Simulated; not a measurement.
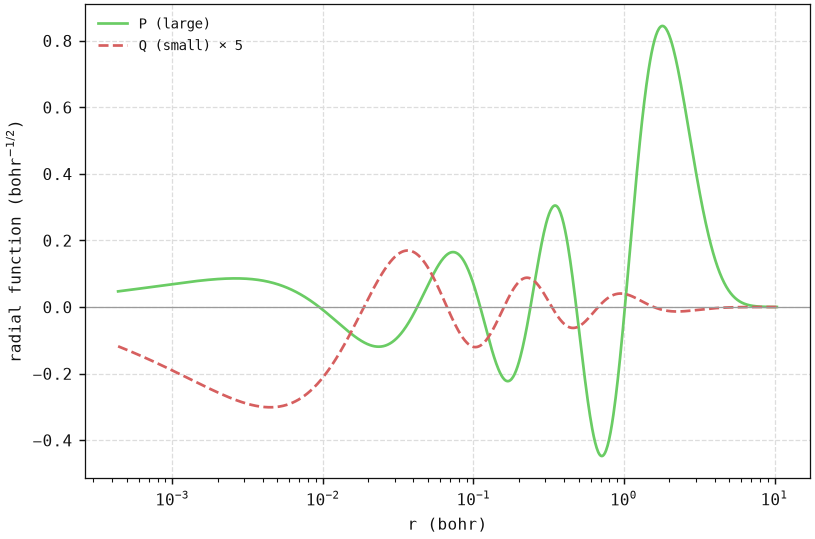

Mc with charge +0.875; electrons: [Rn] 5f14 6d9.125 7s2 7p3 (6d3/2: 4, 6d5/2: 5.125, 7p1/2: 2, 7p3/2: 1). Computed with the in-house radial solver: Dirac Kohn-Sham, LDA (Slater exchange, Perdew-Wang correlation), spin-unpolarised, spherical densities, finite nucleus.

The plot shows the large and small radial components of one occupied spinor.

Which spinor (n, l, j) is it?

It is 7s1/2. The spinor has κ = −1: the large component has l = 0 and 6 radial nodes (r = 0.00946, 0.0423, 0.111, 0.239, 0.482 and 1.01 bohr), the small one has l = 1. The small component carries 0.017 % of the norm; ⟨r⟩ = 2.02 bohr and the eigenvalue is −25.4 eV. The nodes of P give n − l − 1 and its extent picks the shell; Q has as many nodes as P for κ < 0 and one more for κ > 0.

Run time: the run behind this took 0.23 s (wall time) on one thread (processor not recorded).
